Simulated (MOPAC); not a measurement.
**Si3H6ClF (SMILES F[Si]([SiH3])([SiH3])Cl): PM6**

Aim: the vertical ionisation energy of Si3H6ClF at PM6, from 2 runs. 

The results are computed with MOPAC 23.2.5.

2 further runs of the same task are left out: 2 set aside as unsound or not needed.

### Step 1. The system as given

The species is Si3H6ClF (11 atoms), meant as a singlet with charge 0. SMILES: `F[Si]([SiH3])([SiH3])Cl`. Geometry: optimised at PM6.

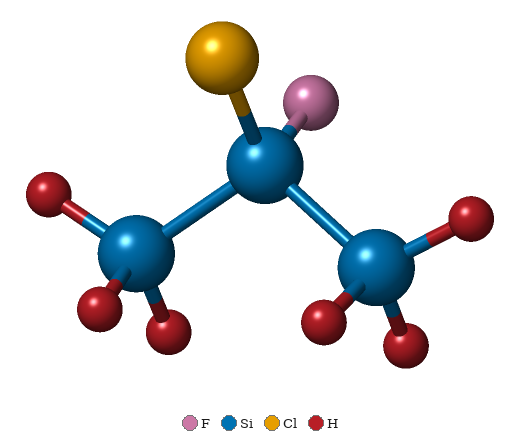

The structure, seen from a chosen angle (fluorine pink, silicon blue, chlorine amber, hydrogen red).

### Step 2. The harmonic vibrations at PM6

calc.mop

```
FORCE THERMO(200,600,200) PM6 AUX(PRECISION=6) T=10M THREADS=1

F[Si]([SiH3])([SiH3])Cl
F -2.048672 1 0.836111 1 0.390232 1
Si -0.518103 1 0.687974 1 -0.019294 1
Si 0.660587 1 0.042228 1 1.659540 1
Si -0.286643 1 -0.758126 1 -1.594012 1
Cl 0.074500 1 2.567989 1 -0.654930 1
H 0.652486 1 0.953319 1 2.854957 1
H 2.078116 1 -0.065968 1 1.150917 1
H 0.229839 1 -1.332847 1 2.101642 1
H -0.708354 1 -2.123838 1 -1.115710 1
H 1.193514 1 -0.814919 1 -1.886897 1
H -1.013290 1 -0.454518 1 -2.874197 1
```

Started as:

```console
$ mopac calc.mop
```

calc.out, shortened:

```text
MOPAC v23.2.5
PM6 CALCULATION RESULTS
[...]
           Empirical Formula: H6 F Si3 Cl  =    11 atoms
      MOLECULAR POINT GROUP   :   Cs
[...]
 DIPOLE           X         Y         Z       TOTAL
 POINT-CHG.     1.767     0.955     1.651     2.600
 HYBRID        -0.772    -0.274    -0.475     0.948
 SUM            0.994     0.681     1.176     1.684
          GRADIENT NORM =   0.02811
[...]
          ZERO POINT ENERGY      31.413 KCAL/MOL
[...]
 FREQUENCY            36.79         Si 3 -- H  6         +17.5% (726.3%)      0.0%
[...]
 FREQUENCY            77.45         Si 2 -- Si 4         +12.8% (246.1%)      0.1%
[...]
 FREQUENCY          2084.38         Si 4 -- H 10         +27.4% ( 52.4%)     99.0%
[...]
 FREQUENCY          2085.40         Si 3 -- H  7         +27.7% ( 52.6%)     99.0%
[...]
 FREQUENCY          2088.86         Si 4 -- H 11         +34.5% ( 58.8%)     99.7%
[...]
 FREQUENCY          2089.11         Si 3 -- H  6         +33.7% ( 58.1%)     99.5%
[...]
   TEMP. (K)   PARTITION FUNCTION   H.O.F.    ENTHALPY  HEAT CAPACITY ENTROPY
                                   KCAL/MOL   CAL/MOLE    CAL/K/MOL  CAL/K/MOL
 298.00  VIB.     0.3464D+04                  4806.6409    27.8001    32.3258
         ROT.     0.4628D+06                   888.2803     2.9808    28.9038
         INT.     0.1603D+10                  5694.9212    30.7809    61.2296
         TRA.     0.1684D+28                  1480.4672     4.9680    40.8183
         TOT.                     -117.331    7175.3884    35.7490   102.0479
 200.00  VIB.     0.2115D+03                  2374.6249    21.4969    22.5131
         ROT.     0.2544D+06                   596.1613     2.9808    27.7151
[...]
           FORCE CONSTANT IN CARTESIAN COORDINATES (Millidynes/A)
    ATOM   CHEMICAL       X               Y               Z
   NUMBER   SYMBOL  FORCE CONSTANT  FORCE CONSTANT  FORCE CONSTANT
      1       F        3.358052        0.206585        0.227728
      2      Si        4.418216        2.431633        2.638293
      3      Si        3.541354        3.373020        3.793043
      4      Si        3.540147        3.834680        3.332589
      5      Cl        0.301994        0.550725        1.432641
      6       H        0.402161        0.942323        1.602237
      7       H        2.446233        0.236442        0.259410
      8       H        0.404179        0.730293        1.811433
      9       H        0.404146        0.798999        1.742761
     10       H        2.445522        0.254566        0.241997
[...]
 * JOB ENDED NORMALLY *
[...]
```

Wall time 0.64 s (1 thread of Arm Neoverse N1, shared host).

### Step 3. The doublet cation: the energy at PM6

run.mop

```
PM6 UHF 1SCF DOUBLET DISP CHARGE=1 AUX(PRECISION=6) T=10M THREADS=1
PM6 energy

F     -2.048672 +1     0.836111 +1     0.390232 +1
Si    -0.518103 +1     0.687974 +1    -0.019294 +1
Si     0.660587 +1     0.042228 +1     1.659540 +1
Si    -0.286643 +1    -0.758126 +1    -1.594012 +1
Cl     0.074500 +1     2.567989 +1    -0.654930 +1
H      0.652486 +1     0.953319 +1     2.854957 +1
H      2.078116 +1    -0.065968 +1     1.150917 +1
H      0.229839 +1    -1.332847 +1     2.101642 +1
H     -0.708354 +1    -2.123838 +1    -1.115710 +1
H      1.193514 +1    -0.814919 +1    -1.886897 +1
H     -1.013290 +1    -0.454518 +1    -2.874197 +1
```

Started as:

```console
$ mopac run.mop
```

run.out, shortened:

```text
MOPAC v23.2.5
PM6 CALCULATION RESULTS
[...]
           Empirical Formula: H6 F Si3 Cl  =    11 atoms
      MOLECULAR POINT GROUP   :   Cs
[...]
     SCF FIELD WAS ACHIEVED
[...]
                              SUM =         71.84592 KCAL/MOL = FINAL HEAT OF FORMATION
          TOTAL ENERGY            =      -1020.45110 EV
          ELECTRONIC ENERGY       =      -2850.12060 EV
          CORE-CORE REPULSION     =       1829.66951 EV
          COSMO AREA              =        165.55 SQUARE ANGSTROMS
          COSMO VOLUME            =        172.35 CUBIC ANGSTROMS
          IONIZATION POTENTIAL    =         13.061811 EV
          ALPHA SOMO LUMO (EV)    =        -13.062 -6.205
          BETA  SOMO LUMO (EV)    =        -14.875 -8.053
          NO. OF ALPHA ELECTRONS  =         16
          NO. OF BETA  ELECTRONS  =         15
          MOLECULAR WEIGHT        =        144.7553         POINT GROUP:  Cs
[...]
              NET ATOMIC CHARGES AND DIPOLE CONTRIBUTIONS
  ATOM NO.   TYPE          CHARGE      No. of ELECS.   s-Pop       p-Pop       d-Pop
    1          F          -0.339080        7.3391     1.93226     5.40682
    2         Si           0.801459        3.1985     1.19883     1.13403     0.86568
    3         Si           0.426753        3.5732     1.21649     1.92644     0.43031
    4         Si           0.426724        3.5733     1.21649     1.92646     0.43033
    5         Cl          -0.159924        7.1599     1.99530     5.16201     0.00262
    6          H          -0.017981        1.0180     1.01798
    7          H          -0.029889        1.0299     1.02989
    8          H          -0.030096        1.0301     1.03010
    9          H          -0.030083        1.0301     1.03008
   10          H          -0.029896        1.0299     1.02990
   11          H          -0.017987        1.0180     1.01799
 DIPOLE           X         Y         Z       TOTAL
 POINT-CHG.     2.939    -4.964     0.366     5.780
 HYBRID        -1.046     0.981     0.064     1.435
 SUM            1.893    -3.983     0.430     4.431
[...]
                    (S**2)  =    0.753900
[...]
 * JOB ENDED NORMALLY *
[...]
```

Run time: 0.06 s. Hardware: 1 thread of Arm Neoverse N1, shared host.

### Step 4. Summary of results

At PM6:

```
                                          quantity            value
                     run 2, PM6: heat of formation  -117.3 kcal/mol
            run 2, PM6: lowest harmonic wavenumber          37 cm⁻¹
           run 2, PM6: highest harmonic wavenumber        2089 cm⁻¹
                     run 2, PM6: zero-point energy     131.4 kJ/mol
                      doublet cation: total energy     -37.50089 Eh
        doublet cation: HOMO energy (over α and β)        -13.06 eV
        doublet cation: LUMO energy (over α and β)         -8.05 eV
                 doublet cation: heat of formation    71.8 kcal/mol
                              doublet cation: ⟨S²⟩            0.754
vertical ionisation energy (to the doublet cation)         8.203 eV
```

In words: The vertical ionisation energy comes to 8.20 eV (189 kcal/mol). All 27 modes (run 2, PM6) are real, so the shape is a minimum at this level.
